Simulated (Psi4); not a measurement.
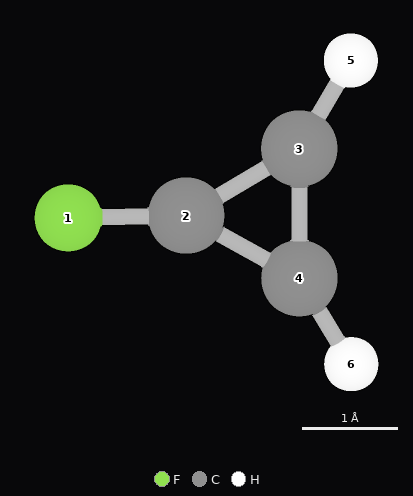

*The structure (ball-and-stick view, seen at a tilt; atoms are numbered from 1 in the order of the input).*

Bond lengths as drawn: C–C 1.38 Å, C–F 1.25 Å and C–H 1.08 Å.

# C3H2F (charge +1): excited-state calculation

C3H2F, charge +1, SMILES Fc1c[cH+]1, computed with TDA (PBE0)/def2-TZVPD, RKS (Psi4 1.11).

The geometry comes from this level: GFN2-xTB.

**The input (job.py)**
```python
import psi4

psi4.set_memory('1600 MB')
psi4.set_num_threads(1)
psi4.core.set_output_file('c3h2f.out', False)

geom = psi4.geometry("""
1 1
F     -0.466690    -1.833010     0.722760
C     -0.178030    -0.700530     0.276220
C      0.660170     0.122710    -0.455960
C     -0.464080     0.648280     0.152430
H      1.540110     0.265140    -1.059800
H     -1.091470     1.497420     0.364360
symmetry c1
""")

options = {'basis': 'def2-TZVPD', 'puream': True, 'scf_type': 'df', 'dft_radial_points': 99, 'dft_spherical_points': 590, 'df_basis_scf': 'def2-universal-jkfit', 'save_jk': True}
psi4.set_options(options)

from psi4.driver.procrouting.response.scf_response import tdscf_excitations
e_tot, wfn = psi4.energy('pbe0', return_wfn=True)
states = tdscf_excitations(wfn, states=4, tda=True)
for k, s in enumerate(states, 1):
    print(f"root {k}: {s['EXCITATION ENERGY'] * 27.211386:.4f} eV  f = {s['OSCILLATOR STRENGTH (LEN)']:.4f}  {s['SYMMETRY']}")
print('E =', round(e_tot, 9))
```

Command:
```bash
python job.py
```

**Log**
```
=> Loading Basis Set <=

    Name: DEF2-TZVPD
    Role: ORBITAL
    Keyword: BASIS

         ---------------------------------------------------------
                                   SCF
                              RKS Reference
                        1 Threads,   1525 MiB Core
         ---------------------------------------------------------

  ==> Geometry <==

    Molecular point group: c1
    Full point group: C1

    Geometry (in Angstrom), charge = 1, multiplicity = 1:

       Center              X                  Y                   Z               Mass
    ------------   -----------------  -----------------  -----------------  -----------------
         F           -0.322909761874    -1.268195027730     0.499960824876    18.998403162730
         C           -0.034249761874    -0.135715027730     0.053420824876    12.000000000000
         C            0.803950238126     0.687524972270    -0.678759175124    12.000000000000
         C           -0.320299761874     1.213094972270    -0.070369175124    12.000000000000
         H            1.683890238126     0.829954972270    -1.282599175124     1.007825032230
         H           -0.947689761874     2.062234972270     0.141560824876     1.007825032230

  Running in c1 symmetry.

  Rotational constants: A =      1.00710  B =      0.24381  C =      0.19629 [cm^-1]
  Rotational constants: A =  30192.15375  B =   7309.10396  C =   5884.53845 [MHz]
  Nuclear repulsion =  100.791066773351162

  Charge       = 1
  Multiplicity = 1
  Electrons    = 28
  Nalpha       = 14
  Nbeta        = 14

  ==> Algorithm <==

  SCF Algorithm Type is DF.
  DIIS enabled.
  MOM disabled.
  Fractional occupation disabled.
  Guess Type is SAD.
  Energy threshold   = 1.00e-06
  Density threshold  = 1.00e-06
  Integral threshold = 1.00e-12

  ==> Primary Basis <==

  Basis Set: DEF2-TZVPD
    Blend: DEF2-TZVPD
    Number of shells: 63
    Number of basis functions: 169
    Number of Cartesian functions: 193
    Spherical Harmonics?: true
    Max angular momentum: 3

  ==> DFT Potential <==

   => LibXC <=

    Version 7.1.2

   => Composite Functional: PBE0 <=

    PBE0 Hyb-GGA Exchange-Correlation Functional

    Deriv               =              1
    GGA                 =           TRUE
    Meta                =          FALSE

    Exchange Hybrid     =           TRUE
    MP2 Hybrid          =          FALSE

   => Exchange Functionals <=

    0.7500   Perdew, Burke & Ernzerhof

   => Exact (HF) Exchange <=

    0.2500               HF

   => Correlation Functionals <=

    1.0000   Perdew, Burke & Ernzerhof

   => LibXC Density Thresholds  <==

    XC_HYB_GGA_XC_PBEH:  1.00E-15

   => Molecular Quadrature <=

    Radial Scheme          =       TREUTLER
    Pruning Scheme         =           NONE
    Nuclear Scheme         =       TREUTLER

    Blocking Scheme        =         OCTREE
    BS radius alpha        =              1
    Pruning alpha          =              1
    Radial Points          =             99
    Spherical Points       =            590
    Total Points           =         338528
    Total Blocks           =           2477
    Max Points             =            256
    Max Functions          =            166
    Weights Tolerance      =       1.00E-15

   => Loading Basis Set <=

    Name: DEF2-UNIVERSAL-JKFIT
    Role: JKFIT
    Keyword: DF_BASIS_SCF

  ==> Integral Setup <==

  DFHelper Memory: AOs need 0.078 GiB; user supplied 0.078 GiB.
  SCF_SUBTYPE=INCORE selected. In-core MEM_DF algorithm will be used.
  Using in-core AOs.

  ==> MemDFJK: Density-Fitted J/K Matrices <==

    J tasked:                   Yes
    K tasked:                   Yes
    wK tasked:                   No
    Memory [MiB]:                80
    Algorithm:                 Core
    Schwarz Cutoff:           1E-12
    Mask sparsity (%):       0.5952
    Fitting Condition:        1E-10

   => Auxiliary Basis Set <=

  Basis Set: DEF2-UNIVERSAL-JKFIT
    Blend: DEF2-UNIVERSAL-JKFIT
    Number of shells: 112
    Number of basis functions: 338
    Number of Cartesian functions: 400
    Spherical Harmonics?: true
    Max angular momentum: 4

  Cached 50.0% of DFT collocation blocks in 0.705 [GiB].

  Minimum eigenvalue in the overlap matrix is 5.6689264529E-06.
  Reciprocal condition number of the overlap matrix is 5.2823691478E-07.
    Using symmetric orthogonalization.

  ==> Pre-Iterations <==

  SCF Guess: Superposition of Atomic Densities via on-the-fly atomic UHF (no occupation information).

   -------------------------
    Irrep   Nso     Nmo
   -------------------------
     A        169     169
   -------------------------
    Total     169     169
   -------------------------

  ==> Iterations <==

                           Total Energy        Delta E     RMS |[F,P]|

   @DF-RKS iter SAD:  -214.83221795078509   -2.14832e+02   0.00000e+00
   @DF-RKS iter   1:  -214.70199433270318    1.30224e-01   2.88897e-03 DIIS/ADIIS
   @DF-RKS iter   2:  -214.69396220884661    8.03212e-03   2.83153e-03 DIIS/ADIIS
   @DF-RKS iter   3:  -214.79748159748362   -1.03519e-01   8.53889e-04 DIIS/ADIIS
   @DF-RKS iter   4:  -214.80556818669262   -8.08659e-03   1.23791e-04 DIIS/ADIIS
   @DF-RKS iter   5:  -214.80567893840288   -1.10752e-04   5.05182e-05 DIIS
   @DF-RKS iter   6:  -214.80570489817748   -2.59598e-05   9.57083e-06 DIIS
   @DF-RKS iter   7:  -214.80570586547125   -9.67294e-07   6.04665e-07 DIIS
  Energy and wave function converged.

  ==> Post-Iterations <==

   Electrons on quadrature grid:
      Ntotal   =   28.0000000694 ; deviation = 6.944e-08

    Orbital Energies [Eh]
    ---------------------

    Doubly Occupied:

       1A    -25.094627     2A    -10.650395     3A    -10.573215
       4A    -10.572531     5A     -1.589239     6A     -1.246173
       7A     -0.920976     8A     -0.894844     9A     -0.844066
      10A     -0.796938    11A     -0.786730    12A     -0.688783
      13A     -0.653990    14A     -0.625506

    Virtual:

      15A     -0.299966    16A     -0.269987    17A     -0.180721
      18A     -0.136747    19A     -0.134233    20A     -0.101613
      21A     -0.086914    22A     -0.081182    23A     -0.075705
      24A     -0.047568    25A     -0.028821    26A     -0.008911
      27A     -0.007375    28A      0.000361    29A      0.008083
      30A      0.035978    31A      0.044040    32A      0.058902
      33A      0.060564    34A      0.085072    35A      0.087996
      36A      0.093600    37A      0.121768    38A      0.124501
      39A      0.128982    40A      0.146851    41A      0.152119
      42A      0.186024    43A      0.188121    44A      0.199475
      45A      0.206417    46A      0.238015    47A      0.245223
      48A      0.259386    49A      0.267122    50A      0.284439
      51A      0.312495    52A      0.325417    53A      0.350542
      54A      0.359552    55A      0.361296    56A      0.368464
      57A      0.383767    58A      0.432704    59A      0.461815
      60A      0.464313    61A      0.480143    62A      0.503571
      63A      0.515115    64A      0.529977    65A      0.531108
      66A      0.547267    67A      0.551878    68A      0.553206
      69A      0.563174    70A      0.600854    71A      0.625567
      72A      0.685008    73A      0.696043    74A      0.811753
      75A      0.815313    76A      0.841514    77A      0.848624
      78A      0.890696    79A      0.953162    80A      1.012087
      81A      1.017812    82A      1.059877    83A      1.065424
      84A      1.081216    85A      1.116698    86A      1.200971
      87A      1.223954    88A      1.293180    89A      1.372612
      90A      1.513427    91A      1.546201    92A      1.547599
      93A      1.549849    94A      1.656445    95A      1.661892
      96A      1.716322    97A      1.768468    98A      1.785486
      99A      1.915820   100A      1.924046   101A      2.018708
     102A      2.037932   103A      2.053639   104A      2.070599
     105A      2.105862   106A      2.235694   107A      2.298999
     108A      2.327451   109A      2.362952   110A      2.392342
     111A      2.423277   112A      2.444030   113A      2.445484
     114A      2.516830   115A      2.520152   116A      2.535970
     117A      2.561094   118A      2.575503   119A      2.696217
     120A      2.818232   121A      2.835684   122A      2.863409
     123A      2.867009   124A      2.915856   125A      2.938049
     126A      2.939078   127A      2.955961   128A      3.002981
     129A      3.052281   130A      3.067797   131A      3.123878
     132A      3.165555   133A      3.233310   134A      3.302141
     135A      3.333401   136A      3.343785   137A      3.575573
     138A      3.686150   139A      3.694232   140A      3.748549
     141A      3.857605   142A      3.907856   143A      3.938834
     144A      4.087430   145A      4.213323   146A      4.276479
     147A      4.309284   148A      4.378797   149A      4.597608
     150A      4.784375   151A      4.922785   152A      5.009834
     153A      5.394439   154A      6.592657   155A      6.593981
     156A      6.809036   157A      6.820796   158A      7.312615
     159A      7.489059   160A      7.521365   161A      8.263248
     162A      8.277344   163A      8.650186   164A      8.774176
     165A      9.029743   166A     22.351400   167A     22.463360
     168A     23.227752   169A     57.246515

    Final Occupation by Irrep:
              A
    DOCC [    14 ]
    NA   [    14 ]
    NB   [    14 ]

  @DF-RKS Final Energy:  -214.80570586547125

   => Energetics <=

    Nuclear Repulsion Energy =            100.7910667733511616
    One-Electron Energy =                -484.7525738604155094
    Two-Electron Energy =                 189.5509923139692603
    DFT Exchange-Correlation Energy =     -20.3951910923761837
    Empirical Dispersion Energy =           0.0000000000000000
    VV10 Nonlocal Energy =                  0.0000000000000000
    Total Energy =                       -214.8057058654712534

Computation Completed

Properties will be evaluated at   0.000000,   0.000000,   0.000000 [a0]

Properties computed using the SCF density matrix

 Multipole Moments:

 ------------------------------------------------------------------------------------
     Multipole            Electronic (a.u.)      Nuclear  (a.u.)        Total (a.u.)
 ------------------------------------------------------------------------------------

 L = 1.  Multiply by 2.5417464519 to convert [e a0] to [Debye]
 Dipole X            :         -0.6424447            0.9947838            0.3523390
 Dipole Y            :         -2.5242549            3.9076970            1.3834421
 Dipole Z            :          0.9955980           -1.5413288           -0.5457308
 Magnitude           :                                                    1.5283576

 ------------------------------------------------------------------------------------

	total time  =         13 seconds =       0.22 minutes

******************************************************************************************
**********                               WARNING                                **********
**********       The names of excited state variables changed between 1.5       **********
**********     and 1.6. For a quick solution, remove the symmetry specifier     **********
**********   from the variable name. For full details, see 'Notes on Psivars'   **********
**********                        in the documentation.                         **********
******************************************************************************************

         ---------------------------------------------------------
                         TDSCF excitation energies
         ---------------------------------------------------------

  ==> Options <==

     Residual threshold  : 1.0000e-04
     Initial guess       : denominators
     Reference           : RHF
     Solver type         : TDA (Davidson)

  ==> Requested Excitations <==

      4 singlet states with A symmetry

  ==> Seeking the lowest 4 singlet states with A symmetry

                         Generalized Davidson Solver

  ==> Options <==

    Max number of iterations        = 60
    Eigenvector tolerance           = 1.0000e-04
    Max number of expansion vectors = 800

  => Iterations <=
                           Max[D[value]]     Max[|R|]   # vectors
  DavidsonSolver iter   1:   3.47683e-01  7.01144e-02     16
  DavidsonSolver iter   2:   4.64916e-03  1.13014e-02     20
  DavidsonSolver iter   3:   1.37148e-04  1.69293e-03     24
  DavidsonSolver iter   4:   2.08597e-06  2.01905e-04     28
  DavidsonSolver iter   5:   3.36267e-08  1.23364e-04     29
  DavidsonSolver iter   6:   1.21062e-04  9.64219e-02     30
  DavidsonSolver iter   7:   6.50036e-03  1.77225e-02     31
  DavidsonSolver iter   8:   2.18291e-04  2.61581e-03     32
  DavidsonSolver iter   9:   4.76373e-06  4.18101e-04     33
  DavidsonSolver iter  10:   2.02676e-07  1.79740e-04     34
  DavidsonSolver iter  11:   5.39912e-08  9.73680e-05     35      Converged

******************************************************************************************
**********                               WARNING                                **********
**********  Length-gauge rotatory strengths are **NOT** gauge-origin invariant  **********
******************************************************************************************

                                    Excitation Energy         Total Energy        Oscillator Strength             Rotatory Strength
     #   Sym: GS->ES (Trans)        au              eV              au          au (length)    au (velocity)    au (length)    au (velocity)
    ---- -------------------- --------------- --------------- --------------- --------------- --------------- --------------- ---------------
     1        A->A (1 A)       0.25158         6.84579        -214.55413       0.0000          0.0042          0.0000         -0.0000
     2        A->A (1 A)       0.26632         7.24696        -214.53938       0.0000          0.0000         -0.0001          0.0000
     3        A->A (1 A)       0.29864         8.12652        -214.50706       0.0000          0.0000          0.0000          0.0000
     4        A->A (1 A)       0.33605         9.14439        -214.46966       0.1452          0.0012         -0.0002         -0.0000

Contributing excitations
Only contributions with abs(coeff) > 1.00e-01 will be printed:

Excited State    1 (1 A):   0.25158 au   181.11 nm f = 0.0000
  Sums of squares: Xssq =  1.000000e+00
     14a  ->  15a    -0.993316 (98.668%)

Excited State    2 (1 A):   0.26632 au   171.08 nm f = 0.0000
  Sums of squares: Xssq =  1.000000e+00
     12a  ->  15a    -0.157205 ( 2.471%)
     14a  ->  16a     0.984689 (96.961%)

Excited State    3 (1 A):   0.29864 au   152.57 nm f = 0.0000
  Sums of squares: Xssq =  1.000000e+00
     12a  ->  15a    -0.983924 (96.811%)
     14a  ->  16a    -0.158388 ( 2.509%)

Excited State    4 (1 A):   0.33605 au   135.59 nm f = 0.1452
  Sums of squares: Xssq =  1.000000e+00
     12a  ->  19a     0.117900 ( 1.390%)
     12a  ->  21a     0.148788 ( 2.214%)
     12a  ->  24a     0.120798 ( 1.459%)
     13a  ->  15a     0.938498 (88.078%)
     14a  ->  17a     0.112067 ( 1.256%)

******************************************************************************************
**********                               WARNING                                **********
**********       The names of excited state variables changed between 1.5       **********
**********     and 1.6. For a quick solution, remove the symmetry specifier     **********
**********   from the variable name. For full details, see 'Notes on Psivars'   **********
**********                        in the documentation.                         **********
******************************************************************************************
```

**Standard output**
```
root 1: 6.8458 eV  f = 0.0000  A
root 2: 7.2470 eV  f = 0.0000  A
root 3: 8.1265 eV  f = 0.0000  A
root 4: 9.1444 eV  f = 0.1452  A
E = -214.805705865
```

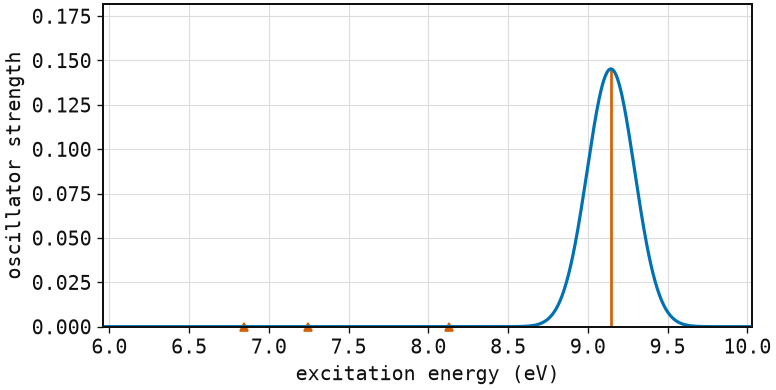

*Computed excitations as sticks (degenerate states added up, dark ones marked on the axis), with a Gaussian envelope of 0.35 eV full width at half maximum, scaled to the tallest.*

Of the 4 states the lowest lies at 6.85 eV (f = 0.000); the strongest line is at 9.14 eV, or 136 nm (f = 0.145).

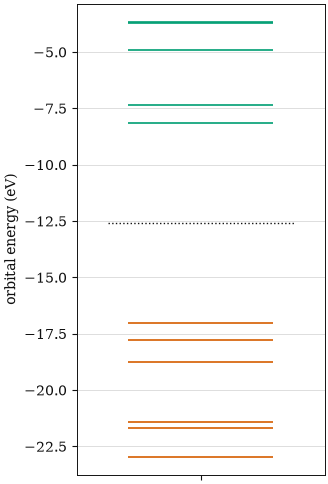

*Orbital energies near the frontier; the dotted line parts filled from empty levels, and levels within 0.02 eV of each other stand side by side.*

Highest filled −17.02 eV, lowest empty −8.16 eV, 8.86 eV apart.

**Results in brief**

- outcome: converged
- total energy: −214.805706 hartree
- basis functions: 169
- HOMO: −17.02 eV
- LUMO: −8.16 eV
- lowest excitation: 6.85 eV
- hardware: 1 thread of Intel Xeon (Granite Rapids), 16 GiB of memory available, shared host
- wall time: 56 s
- peak memory: 1 GiB
